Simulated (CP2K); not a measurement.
# Isobutane: bond lengths and angles

Isobutane (C₄H₁₀), its geometry optimised with PBE in CP2K. Hydrogen atoms carry no label.

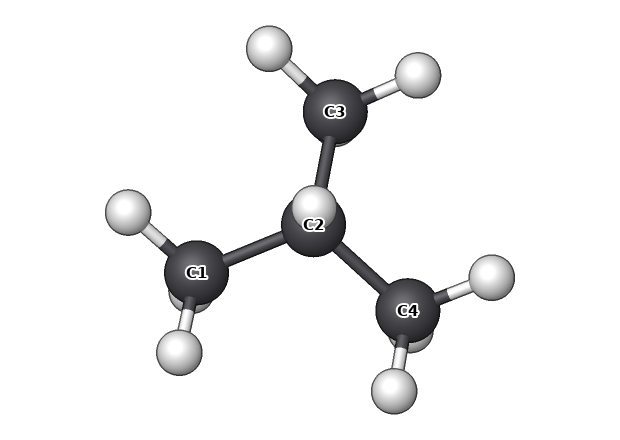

The atoms other than hydrogen don't lie in one plane. All three bonds without hydrogen measure 1.532 Å.

| bond | length (Å) |
| --- | --- |
| C1–C2 | 1.532 |
| C2–C3 | 1.532 |
| C2–C4 | 1.533 |

| angle | degrees |
| --- | --- |
| C1–C2–C3 | 111.0 |
| C1–C2–C4 | 111.0 |
| C3–C2–C4 | 111.0 |

Measured cost: 72 s on 2 threads of Arm Neoverse V1, shared host (CP2K, relaxation, PBE, C4H10, 14 atoms, basis TZV2P-MOLOPT).
